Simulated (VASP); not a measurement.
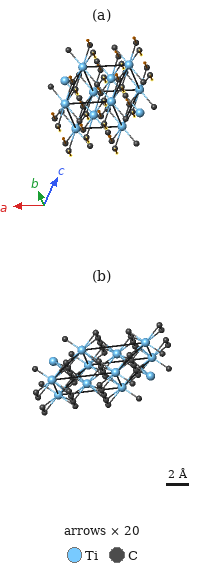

The structure of crystalline TiC3 (a generated structure, set up in C2/m) before (top) and after (bottom) a relaxation, at one scale. The orange arrows give the displacements (the part carried along by the change of the cell is left out), 20 times their true length.

A ball-and-stick model of the conventional cell (2 times the calculation's cell), seen from a free direction. Lengths and directions refer to the drawn axes.

The run lets cell and atoms move.

Computed with VASP, Kohn-Sham DFT of a periodic cell, PBE, VASP PAW PBE potentials, recommended.

Input
```
SYSTEM = TiC3
PREC     = Normal         ! precision mode
ENCUT    = 520            ! plane-wave cutoff, eV
EDIFF    = 1E-4           ! SCF threshold, eV
ISMEAR   = 0              ! smearing method
SIGMA    = 0.15           ! smearing width, eV
LREAL    = .FALSE.        ! projectors in reciprocal space
LASPH    = .TRUE.         ! aspherical terms in the spheres
NELM     = 60             ! most SCF steps
ALGO     = Fast           ! electronic algorithm
ISIF     = 3              ! what is computed and relaxed
LWAVE    = .FALSE.        ! write WAVECAR
LCHARG   = .FALSE.        ! write CHGCAR
GGA      = PE             ! functional
IBRION   = 2              ! ionic algorithm
NSW      = 24             ! ionic steps
EDIFFG   = -0.08          ! ionic threshold
```

Command:
```bash
cat potpaw_PBE.64/Ti_sv/POTCAR potpaw_PBE.64/C/POTCAR > POTCAR
mpirun -np 1 vasp_std > vasp.out
```

Question: What changed between the two?

Answer: The relaxation stopped without meeting its thresholds, so the last structure isn't shown to be converged. The largest moves relative to the cell, 0.078 Å, are those of C atoms. Ti stays in place. The drawn cell changes as follows: a 4.298 → 5.930 Å (+38.0 %), b 6.753 → 4.070 Å (−39.7 %), c 3.869 → 3.928 Å (+1.5 %), β 115.0° → 139.2°; the volume changes by −39.1 %. Near-neighbour distances that change, for instance: C–C 2.368 → 1.350 Å, C–Ti 3.234 → 2.379 Å, C–C 2.017 → 1.371 Å, C–Ti 2.203 → 1.959 Å. New bonds form, among them: C–C (2.02 → 1.37 Å), C–C (2.37 → 1.35 Å), C–Ti (3.23 → 2.38 Å). Bond angles that change, for instance: C–Ti–C 114.4° → 82.3°, C–Ti–C 65.6° → 97.7°, C–Ti–C 124.9° → 141.5°. The space group stays C2/m (No. 12). Over 23 geometry steps the energy falls by 1069 meV per atom. The largest force component goes from 1.3 to 0.52 eV/Å. Pressure: −16.72 GPa at the start and 53.42 GPa at the end. At step 13 the optimiser overshot: the energy rose above the start, and later steps came back. The volume changes by over a tenth within one run on a fixed set of plane waves, so the end point should be relaxed again from the new cell. It ran on 1 thread of Intel(R) Xeon(R) Platinum 8259CL CPU @ 2.50GHz (Skylake/Cascade Lake), on a shared host.

Timing: the PBE cell relaxation behind this (4 atoms in its input) lasted 10 min of wall time on one MPI rank of Intel Xeon Platinum 8259CL (Skylake/Cascade Lake). The machine was shared, so the time is rough.
